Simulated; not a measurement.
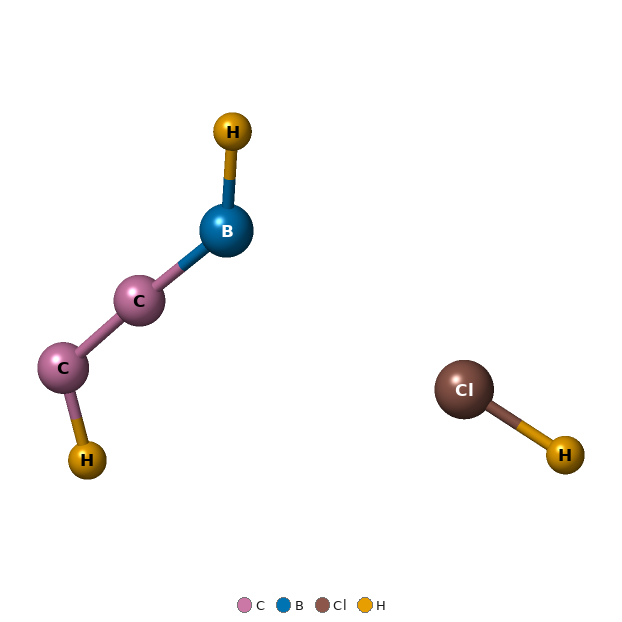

Charge −1, singlet. Computed geometry: PBE0-D4/def2-TZVPD optimisation. No frequency run is at hand to confirm it as a minimum. Method: RKS B3LYP-D4/def2-TZVPPD.

Question: What is the dispersion correction?

Answer: −20.1 kJ/mol.

Run time: the B3LYP-D4/def2-TZVPPD run behind this (7 atoms in its input) took 3.3 s (wall time) on 2 threads of Arm Neoverse V2. The host was shared with other jobs. The program was a development build.
